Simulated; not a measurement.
# Molecular dynamics, with input and output: TiSi₁₆ (part 1 of 5)

The run: molecular dynamics of TiSi₁₆ (defect cell, 17 atoms in the cell). Method and program: DFT PBE, scalar-relativistic, plane waves, PAW, PAW set soft_1, no spin polarisation.

It belongs to a series of runs on one base structure; here: dynamics from the last frame of the run before.

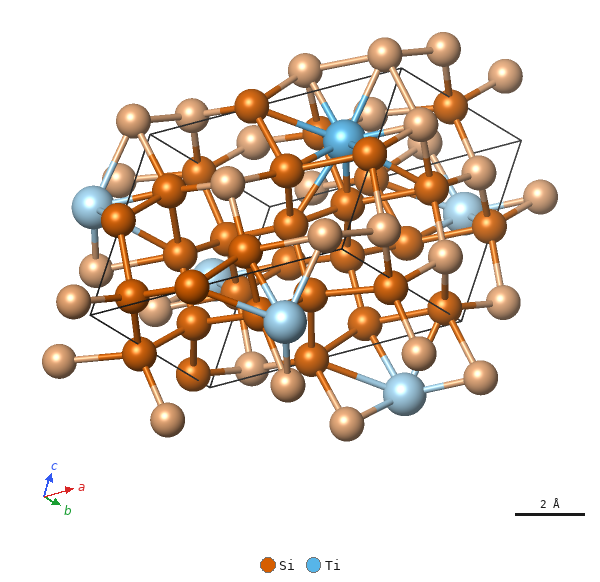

Fig. 1: The input geometry (ball-and-stick view of the cell of the calculation, seen at an oblique angle; neighbours outside the cell are drawn fainter).

Input file:
```yaml
accuracy: low
crystal:
  lattice:
    - [0.0, 5.43, 5.43]
    - [5.43, 0.0, 5.43]
    - [5.43, 5.43, 0.0]
  atoms:
    - { symbol: Si, position: [-0.04599756, -0.0731105, 0.06116171] }
    - { symbol: Si, position: [0.08923882, 0.1058692, 0.11334956] }
    - { symbol: Si, position: [0.01384558, -0.04523889, 0.50135146] }
    - { symbol: Si, position: [0.13347935, 0.05144582, 0.65918774] }
    - { symbol: Si, position: [-0.02770462, 0.47563999, -0.01405817] }
    - { symbol: Si, position: [0.12106602, 0.54776421, 0.12984432] }
    - { symbol: Si, position: [0.03559572, 0.42923963, 0.4939499] }
    - { symbol: Si, position: [0.11677389, 0.59356941, 0.61506353] }
    - { symbol: Si, position: [0.43383835, -0.05014114, -0.02357776] }
    - { symbol: Si, position: [0.5555368, 0.04550924, 0.16796401] }
    - { symbol: Si, position: [0.46874403, -0.0947938, 0.51842308] }
    - { symbol: Si, position: [0.62062898, 0.04587387, 0.58883058] }
    - { symbol: Si, position: [0.47942193, 0.41245374, -0.00455825] }
    - { symbol: Si, position: [0.57564292, 0.56953651, 0.12828247] }
    - { symbol: Si, position: [0.47717905, 0.42670985, 0.49437189] }
    - { symbol: Si, position: [0.62386965, 0.5403483, 0.60107558] }
    - { symbol: Ti, position: [0.75637311, 0.16316542, 0.75043852] }
basis:
  ecutwfc: 420.0
kpoints:
  mp_grid: { grid: [2, 2, 2] }
hamiltonian:
  xc: pbe
  pseudopotentials: { kind: paw, paw: { folder: soft_1 } }
scf:
  occupations: { method: fermi_dirac, width: 0.05 }
  lower_state_search: "off"
md:
  timestep: 3.0
  n_steps: 200
  ensemble: nvt_langevin
  temperature: 1260.0
  initial_velocities: maxwell_boltzmann
  seed: 689829
  friction: 0.05
```

Machine: 1 thread of Arm Neoverse V2, 24 GiB of memory available, shared host.

Launch command:
```bash
dft run input.yaml --threads 1 --pin off --max-ram 3072MiB --backend cpu --events-out ev --progress --plain --runs-dir out
```

Output:
```
Warning: md: disabling space-group detection — thermal motion breaks the input geometry's symmetry, so no spatial operation reduces the k-mesh or symmetrises the density; time reversal is kept, so that k and −k are solved as one point where they differ and the mesh holds both, and exact exchange and, on two spinor components, a DFT+U term hold to it where the run has them: on two components no moment then forms, and a state that bears one, which a typed moment (crystal.atoms[].spin; refused beside efield: under a hybrid functional) reaches, can lie lower, under hf by electronvolts; crystal.symmetry.detect: false (a key that needs symmetry detection or time reversal refuses this as the deck is read) with time_reversal: false beside it drops time reversal too
Engine: dft, aarch64-unknown-linux-gnu
Pseudopotentials: kind: paw
Pseudopotential: Si, paw, valence charge 4, recommended cutoff 420 eV (normal), [file]
Pseudopotential: Ti, paw, valence charge 12, recommended cutoff 420 eV (normal), [file]
Functional definition: PBE
  parameter kappa = 0.804
  parameter beta = 0.06672455060314922
  exchange = pbe_x(kappa = kappa, mu = beta*pi^2/3)
  correlation = pbe_c(beta = beta)
Crystal: 17 atoms, lattice volume = 320.206 Å³
Basis set: ecut = 420 eV, 6231 PW (Γ), exchange–correlation on 108×108×108 points (8 copies of the dense FFT grid, shifted against one another)
Bands: 55, of which v1, the nominal top of the filled ones, is band 38 counted from 1 (37 counted from 0)
Symmetry: 1 space group operations
k-points: 8
Non-local potential: Si, projectors of the file, l = 0: 2, l = 1: 2, l = 2: 1
Non-local potential: Ti, projectors of the file, l = 0: 3, l = 1: 2, l = 2: 3, l = 3: 1
PAW form: soft (Blöchl's): semilocal exchange-correlation on the pseudo side does not see the compensation charge
PAW one-centre angular grid: Si, 110 points (default); XC on 64 Gauss nodes
PAW one-centre angular grid: Ti, 590 points (default); XC on 64 Gauss nodes
Initial density: superposition of atomic densities (chi_scale 0.1, normalization cell, long waves kept (reshape's long-wave potential 0.02 eV rms))
Initial wavefunctions: pseudopotential atomic-orbital guess
Functional: x = pbe(κ = 0.804, μ = 0.2195149727645171), c = pbe(β = 0.06672455060314922)
SCF iter   1: F=—  HF=-12674.070406 eV  |F-HF|=—  |Δ(HF+E_count)|=         —  Δρ=8.98e-2  dr2=6.66e1  ethr=3.10e-3  ⟨swp⟩=7.8  Hψ=2331  notcnv=0  defer=27
preconditioner: auto → Kerker (q_TF=auto, 2.147 Å⁻¹)  [metal: Δε(μ)=0.020 eV  Ē_g=7.382 eV  σ=0.050 eV  W_gap=0.10  n_scr=58 (ndim 8)  ℏωp=17.1 eV  f_vac=0.000  D(μ)=8.09/eV (n_scr^D=58)]
SCF iter   2: F=—  HF=-12670.476533 eV  |F-HF|=—  |Δ(HF+E_count)|=    3.59e0  Δρ=4.62e-2  dr2=1.91e1  ethr=3.10e-3  ⟨swp⟩=3.0  Hψ=688  notcnv=0  defer=46
SCF iter   3: F=—  HF=-12668.622683 eV  |F-HF|=—  |Δ(HF+E_count)|=    1.85e0  Δρ=9.89e-3  dr2=6.93e-1  ethr=3.10e-3  ⟨swp⟩=3.5  Hψ=782  notcnv=0  defer=46
SCF iter   4: F=—  HF=-12668.569851 eV  |F-HF|=—  |Δ(HF+E_count)|=   5.28e-2  Δρ=3.66e-3  dr2=9.67e-2  ethr=9.12e-4  ⟨swp⟩=3.1  Hψ=610  notcnv=0  defer=46
SCF iter   5: F=—  HF=-12668.567302 eV  |F-HF|=—  |Δ(HF+E_count)|=   2.55e-3  Δρ=8.15e-4  dr2=4.34e-3  ethr=1.27e-4  ⟨swp⟩=2.9  Hψ=663  notcnv=0  defer=46
SCF iter   6: F=—  HF=-12668.567486 eV  |F-HF|=—  |Δ(HF+E_count)|=   1.84e-4  Δρ=3.20e-4  dr2=6.63e-4  ethr=5.70e-6  ⟨swp⟩=2.6  Hψ=651  notcnv=0  defer=46
SCF iter   7: F=—  HF=-12668.567493 eV  |F-HF|=—  |Δ(HF+E_count)|=   7.06e-6  Δρ=1.07e-4  dr2=6.58e-5  ethr=8.72e-7  ⟨swp⟩=2.5  Hψ=659  notcnv=0  defer=46
SCF iter   8: F=—  HF=-12668.567493 eV  |F-HF|=—  |Δ(HF+E_count)|=   1.26e-7  Δρ=2.91e-5  dr2=4.68e-6  ethr=8.66e-8  ⟨swp⟩=2.5  Hψ=657  notcnv=0  defer=46
SCF iter   9: F=—  HF=-12668.567459 eV  |F-HF|=—  |Δ(HF+E_count)|=   3.42e-5  Δρ=6.67e-6  dr2=1.76e-7  ethr=6.16e-9  ⟨swp⟩=2.2  Hψ=701  notcnv=0  defer=46
SCF iter  10: F=—  HF=-12668.567459 eV  |F-HF|=—  |Δ(HF+E_count)|=   6.65e-8  Δρ=2.35e-6  dr2=2.19e-8  ethr=2.24e-11  ⟨swp⟩=5.0  Hψ=1533  notcnv=0
SCF iter  11: F=-12668.567459 eV  HF=-12668.567459 eV  |F-HF|=1.73e-10  |Δ(HF+E_count)|=   6.39e-9  Δρ=5.96e-7  dr2=2.14e-9  ethr=2.24e-11  ⟨swp⟩=4.0  Hψ=1333  notcnv=0
SCF 1 converged in 11 iterations: F = -12668.567459 eV  dr2 = 2.14e-9
  greatest PAW one-centre occupation: 0.999 electrons in one spin orbital (limit 2), on the Ti atom at site 16 (counted from 0), in its partial waves of l = 0
md step     0: t =     0.00 fs  T =  1185.9 K  F+E_penalty+E_count = -12668.56745895 eV  E_kin = 2.605882 eV  (11 SCF iters)
Initial density: handed on by an earlier stage of this run
Initial wavefunctions: those handed on with the density
iter 1 solved again at ethr=5.60e-5 eV; its pass at ethr=3.10e-3 eV (dr2=4.26e-2 eV) is discarded
SCF iter   1: F=—  HF=-12668.598654 eV  |F-HF|=—  |Δ(HF+E_count)|=         —  Δρ=3.06e-3  dr2=5.09e-2  ethr=5.60e-5  ⟨swp⟩=4.4  Hψ=2419  notcnv=0
preconditioner: auto → Kerker (q_TF=auto, 2.147 Å⁻¹)  [metal: Δε(μ)=0.021 eV  Ē_g=7.407 eV  σ=0.050 eV  W_gap=0.10  n_scr=58 (ndim 8)  ℏωp=17.1 eV  f_vac=0.000  D(μ)=10.27/eV (n_scr^D=64)]
SCF iter   2: F=—  HF=-12668.590582 eV  |F-HF|=—  |Δ(HF+E_count)|=   8.07e-3  Δρ=1.74e-3  dr2=1.79e-2  ethr=5.60e-5  ⟨swp⟩=1.0  Hψ=440  notcnv=0
SCF iter   3: F=—  HF=-12668.586863 eV  |F-HF|=—  |Δ(HF+E_count)|=   3.72e-3  Δρ=2.01e-4  dr2=1.77e-4  ethr=2.36e-5  ⟨swp⟩=2.4  Hψ=599  notcnv=0
SCF iter   4: F=—  HF=-12668.586842 eV  |F-HF|=—  |Δ(HF+E_count)|=   2.13e-5  Δρ=6.83e-5  dr2=3.28e-5  ethr=2.33e-7  ⟨swp⟩=2.0  Hψ=743  notcnv=0
SCF iter   5: F=—  HF=-12668.586846 eV  |F-HF|=—  |Δ(HF+E_count)|=   4.60e-6  Δρ=1.89e-5  dr2=3.22e-6  ethr=4.31e-8  ⟨swp⟩=2.2  Hψ=681  notcnv=0
SCF iter   6: F=—  HF=-12668.586802 eV  |F-HF|=—  |Δ(HF+E_count)|=   4.44e-5  Δρ=6.90e-6  dr2=3.14e-7  ethr=4.24e-9  ⟨swp⟩=2.2  Hψ=725  notcnv=0
SCF iter   7: F=-12668.586802 eV  HF=-12668.586802 eV  |F-HF|=3.27e-11  |Δ(HF+E_count)|=   4.31e-8  Δρ=1.77e-6  dr2=1.41e-8  ethr=2.24e-11  ⟨swp⟩=3.4  Hψ=1800  notcnv=0
SCF 2 converged in 7 iterations: F = -12668.586802 eV  dr2 = 1.41e-8
md step     1: t =     3.00 fs  T =  1326.3 K  F+E_penalty+E_count = -12668.58680192 eV  E_kin = 2.914482 eV  (7 SCF iters)
[... from here on the SCF iterations and repeated set-up lines of each step are left out, up to the last step ...]
md step     2: t =     6.00 fs  T =  1041.6 K  F+E_penalty+E_count = -12668.47600818 eV  E_kin = 2.288874 eV  (7 SCF iters)
md step     3: t =     9.00 fs  T =   811.5 K  F+E_penalty+E_count = -12668.35553994 eV  E_kin = 1.783244 eV  (7 SCF iters)
md step     4: t =    12.00 fs  T =  1058.0 K  F+E_penalty+E_count = -12668.25879964 eV  E_kin = 2.324978 eV  (7 SCF iters)
md step     5: t =    15.00 fs  T =   948.1 K  F+E_penalty+E_count = -12668.11902652 eV  E_kin = 2.083429 eV  (7 SCF iters)
md step     6: t =    18.00 fs  T =   993.9 K  F+E_penalty+E_count = -12667.94300296 eV  E_kin = 2.183928 eV  (7 SCF iters)
md step     7: t =    21.00 fs  T =   766.3 K  F+E_penalty+E_count = -12667.81450728 eV  E_kin = 1.683974 eV  (7 SCF iters)
md step     8: t =    24.00 fs  T =   983.6 K  F+E_penalty+E_count = -12667.76539375 eV  E_kin = 2.161421 eV  (7 SCF iters)
md step     9: t =    27.00 fs  T =  1081.9 K  F+E_penalty+E_count = -12667.73517171 eV  E_kin = 2.377409 eV  (7 SCF iters)
md step    10: t =    30.00 fs  T =  1159.3 K  F+E_penalty+E_count = -12667.70348448 eV  E_kin = 2.547523 eV  (7 SCF iters)
md step    11: t =    33.00 fs  T =   988.6 K  F+E_penalty+E_count = -12667.66437326 eV  E_kin = 2.172411 eV  (7 SCF iters)
md step    12: t =    36.00 fs  T =  1196.2 K  F+E_penalty+E_count = -12667.66759402 eV  E_kin = 2.628555 eV  (7 SCF iters)
md step    13: t =    39.00 fs  T =  1049.4 K  F+E_penalty+E_count = -12667.67373550 eV  E_kin = 2.305867 eV  (7 SCF iters)
md step    14: t =    42.00 fs  T =  1252.2 K  F+E_penalty+E_count = -12667.68455249 eV  E_kin = 2.751617 eV  (7 SCF iters)
md step    15: t =    45.00 fs  T =  1251.7 K  F+E_penalty+E_count = -12667.62707690 eV  E_kin = 2.750532 eV  (7 SCF iters)
md step    16: t =    48.00 fs  T =  1117.3 K  F+E_penalty+E_count = -12667.48268005 eV  E_kin = 2.455084 eV  (7 SCF iters)
md step    17: t =    51.00 fs  T =   976.7 K  F+E_penalty+E_count = -12667.35212051 eV  E_kin = 2.146121 eV  (7 SCF iters)
md step    18: t =    54.00 fs  T =   857.7 K  F+E_penalty+E_count = -12667.29816077 eV  E_kin = 1.884685 eV  (7 SCF iters)
md step    19: t =    57.00 fs  T =  1155.4 K  F+E_penalty+E_count = -12667.34423633 eV  E_kin = 2.538827 eV  (7 SCF iters)
md step    20: t =    60.00 fs  T =  1223.7 K  F+E_penalty+E_count = -12667.41985894 eV  E_kin = 2.688906 eV  (7 SCF iters)
md step    21: t =    63.00 fs  T =  1283.1 K  F+E_penalty+E_count = -12667.39024974 eV  E_kin = 2.819400 eV  (6 SCF iters)
md step    22: t =    66.00 fs  T =  1075.8 K  F+E_penalty+E_count = -12667.24577209 eV  E_kin = 2.363972 eV  (7 SCF iters)
md step    23: t =    69.00 fs  T =   978.7 K  F+E_penalty+E_count = -12667.14772928 eV  E_kin = 2.150686 eV  (7 SCF iters)
md step    24: t =    72.00 fs  T =  1118.6 K  F+E_penalty+E_count = -12667.12929207 eV  E_kin = 2.458106 eV  (7 SCF iters)
md step    25: t =    75.00 fs  T =  1173.3 K  F+E_penalty+E_count = -12667.11176429 eV  E_kin = 2.578221 eV  (7 SCF iters)
md step    26: t =    78.00 fs  T =  1212.1 K  F+E_penalty+E_count = -12667.14721647 eV  E_kin = 2.663570 eV  (7 SCF iters)
md step    27: t =    81.00 fs  T =  1309.4 K  F+E_penalty+E_count = -12667.32895013 eV  E_kin = 2.877391 eV  (7 SCF iters)
md step    28: t =    84.00 fs  T =  1195.7 K  F+E_penalty+E_count = -12667.50583563 eV  E_kin = 2.627526 eV  (7 SCF iters)
md step    29: t =    87.00 fs  T =  1119.3 K  F+E_penalty+E_count = -12667.61891632 eV  E_kin = 2.459528 eV  (6 SCF iters)
md step    30: t =    90.00 fs  T =  1292.7 K  F+E_penalty+E_count = -12667.74270913 eV  E_kin = 2.840622 eV  (7 SCF iters)
md step    31: t =    93.00 fs  T =  1326.6 K  F+E_penalty+E_count = -12667.86975348 eV  E_kin = 2.915056 eV  (7 SCF iters)
md step    32: t =    96.00 fs  T =  1646.7 K  F+E_penalty+E_count = -12667.88026092 eV  E_kin = 3.618521 eV  (7 SCF iters)
md step    33: t =    99.00 fs  T =  1263.7 K  F+E_penalty+E_count = -12667.75655623 eV  E_kin = 2.776953 eV  (7 SCF iters)
md step    34: t =   102.00 fs  T =   906.6 K  F+E_penalty+E_count = -12667.64798401 eV  E_kin = 1.992254 eV  (7 SCF iters)
md step    35: t =   105.00 fs  T =  1160.5 K  F+E_penalty+E_count = -12667.64033713 eV  E_kin = 2.550026 eV  (7 SCF iters)
md step    36: t =   108.00 fs  T =  1232.9 K  F+E_penalty+E_count = -12667.69406741 eV  E_kin = 2.709281 eV  (7 SCF iters)
md step    37: t =   111.00 fs  T =  1060.2 K  F+E_penalty+E_count = -12667.70960518 eV  E_kin = 2.329778 eV  (7 SCF iters)
md step    38: t =   114.00 fs  T =   944.6 K  F+E_penalty+E_count = -12667.69741077 eV  E_kin = 2.075646 eV  (7 SCF iters)
md step    39: t =   117.00 fs  T =   766.0 K  F+E_penalty+E_count = -12667.65925571 eV  E_kin = 1.683284 eV  (6 SCF iters)
md step    40: t =   120.00 fs  T =   863.9 K  F+E_penalty+E_count = -12667.55109472 eV  E_kin = 1.898361 eV  (7 SCF iters)
md step    41: t =   123.00 fs  T =   647.4 K  F+E_penalty+E_count = -12667.40377240 eV  E_kin = 1.422708 eV  (7 SCF iters)
md step    42: t =   126.00 fs  T =   543.0 K  F+E_penalty+E_count = -12667.31109627 eV  E_kin = 1.193269 eV  (7 SCF iters)
md step    43: t =   129.00 fs  T =   717.1 K  F+E_penalty+E_count = -12667.29972263 eV  E_kin = 1.575770 eV  (6 SCF iters)
md step    44: t =   132.00 fs  T =   878.7 K  F+E_penalty+E_count = -12667.39494392 eV  E_kin = 1.930888 eV  (7 SCF iters)
md step    45: t =   135.00 fs  T =  1154.6 K  F+E_penalty+E_count = -12667.60738076 eV  E_kin = 2.537232 eV  (7 SCF iters)
md step    46: t =   138.00 fs  T =  1050.7 K  F+E_penalty+E_count = -12667.77800026 eV  E_kin = 2.308815 eV  (7 SCF iters)
md step    47: t =   141.00 fs  T =   915.6 K  F+E_penalty+E_count = -12667.80450082 eV  E_kin = 2.011977 eV  (7 SCF iters)
md step    48: t =   144.00 fs  T =  1177.0 K  F+E_penalty+E_count = -12667.68198390 eV  E_kin = 2.586363 eV  (7 SCF iters)
md step    49: t =   147.00 fs  T =  1044.3 K  F+E_penalty+E_count = -12667.49102155 eV  E_kin = 2.294744 eV  (7 SCF iters)
md step    50: t =   150.00 fs  T =  1067.0 K  F+E_penalty+E_count = -12667.36322374 eV  E_kin = 2.344755 eV  (7 SCF iters)
md step    51: t =   153.00 fs  T =  1468.3 K  F+E_penalty+E_count = -12667.29715303 eV  E_kin = 3.226452 eV  (7 SCF iters)
md step    52: t =   156.00 fs  T =  1511.9 K  F+E_penalty+E_count = -12667.21835151 eV  E_kin = 3.322380 eV  (6 SCF iters)
md step    53: t =   159.00 fs  T =  1336.9 K  F+E_penalty+E_count = -12667.07428058 eV  E_kin = 2.937691 eV  (6 SCF iters)
md step    54: t =   162.00 fs  T =  1034.2 K  F+E_penalty+E_count = -12666.94927191 eV  E_kin = 2.272501 eV  (6 SCF iters)
md step    55: t =   165.00 fs  T =  1055.4 K  F+E_penalty+E_count = -12666.88975360 eV  E_kin = 2.319193 eV  (7 SCF iters)
md step    56: t =   168.00 fs  T =  1069.2 K  F+E_penalty+E_count = -12666.83187659 eV  E_kin = 2.349451 eV  (7 SCF iters)
md step    57: t =   171.00 fs  T =   949.1 K  F+E_penalty+E_count = -12666.74148343 eV  E_kin = 2.085553 eV  (7 SCF iters)
md step    58: t =   174.00 fs  T =   734.8 K  F+E_penalty+E_count = -12666.64900726 eV  E_kin = 1.614745 eV  (7 SCF iters)
md step    59: t =   177.00 fs  T =  1132.6 K  F+E_penalty+E_count = -12666.60871665 eV  E_kin = 2.488856 eV  (7 SCF iters)
md step    60: t =   180.00 fs  T =  1675.9 K  F+E_penalty+E_count = -12666.51896909 eV  E_kin = 3.682699 eV  (7 SCF iters)
md step    61: t =   183.00 fs  T =  1315.5 K  F+E_penalty+E_count = -12666.35519743 eV  E_kin = 2.890739 eV  (7 SCF iters)
md step    62: t =   186.00 fs  T =  1375.7 K  F+E_penalty+E_count = -12666.24781797 eV  E_kin = 3.022913 eV  (7 SCF iters)
md step    63: t =   189.00 fs  T =  1287.5 K  F+E_penalty+E_count = -12666.21719091 eV  E_kin = 2.829131 eV  (7 SCF iters)
md step    64: t =   192.00 fs  T =  1258.3 K  F+E_penalty+E_count = -12666.27838119 eV  E_kin = 2.765096 eV  (7 SCF iters)
md step    65: t =   195.00 fs  T =  1226.8 K  F+E_penalty+E_count = -12666.41030500 eV  E_kin = 2.695769 eV  (7 SCF iters)
md step    66: t =   198.00 fs  T =  1552.4 K  F+E_penalty+E_count = -12666.51276378 eV  E_kin = 3.411338 eV  (7 SCF iters)
md step    67: t =   201.00 fs  T =  1591.9 K  F+E_penalty+E_count = -12666.46425495 eV  E_kin = 3.498086 eV  (7 SCF iters)
md step    68: t =   204.00 fs  T =  1750.2 K  F+E_penalty+E_count = -12666.34137257 eV  E_kin = 3.845852 eV  (7 SCF iters)
md step    69: t =   207.00 fs  T =  1515.4 K  F+E_penalty+E_count = -12666.27320564 eV  E_kin = 3.329884 eV  (7 SCF iters)
md step    70: t =   210.00 fs  T =  1415.3 K  F+E_penalty+E_count = -12666.31800000 eV  E_kin = 3.110082 eV  (7 SCF iters)
md step    71: t =   213.00 fs  T =  1240.6 K  F+E_penalty+E_count = -12666.38967876 eV  E_kin = 2.726065 eV  (7 SCF iters)
md step    72: t =   216.00 fs  T =  1253.4 K  F+E_penalty+E_count = -12666.46024538 eV  E_kin = 2.754185 eV  (7 SCF iters)
md step    73: t =   219.00 fs  T =  1187.5 K  F+E_penalty+E_count = -12666.54162600 eV  E_kin = 2.609424 eV  (7 SCF iters)
md step    74: t =   222.00 fs  T =  1212.8 K  F+E_penalty+E_count = -12666.56744627 eV  E_kin = 2.665001 eV  (7 SCF iters)
md step    75: t =   225.00 fs  T =  1238.6 K  F+E_penalty+E_count = -12666.46267498 eV  E_kin = 2.721643 eV  (7 SCF iters)
md step    76: t =   228.00 fs  T =  1206.0 K  F+E_penalty+E_count = -12666.28289349 eV  E_kin = 2.650101 eV  (7 SCF iters)
md step    77: t =   231.00 fs  T =  1110.0 K  F+E_penalty+E_count = -12666.11842704 eV  E_kin = 2.439073 eV  (7 SCF iters)
md step    78: t =   234.00 fs  T =  1033.4 K  F+E_penalty+E_count = -12665.96385457 eV  E_kin = 2.270775 eV  (7 SCF iters)
md step    79: t =   237.00 fs  T =  1037.3 K  F+E_penalty+E_count = -12665.78660718 eV  E_kin = 2.279473 eV  (7 SCF iters)
md step    80: t =   240.00 fs  T =  1013.6 K  F+E_penalty+E_count = -12665.60678845 eV  E_kin = 2.227199 eV  (7 SCF iters)
md step    81: t =   243.00 fs  T =   852.8 K  F+E_penalty+E_count = -12665.52125424 eV  E_kin = 1.873931 eV  (7 SCF iters)
```

Run time: the PBE dynamics run behind this (17 atoms in its input) took 20 min of wall time on one thread of Arm Neoverse V2. The machine was shared with other jobs. The program was a development build.
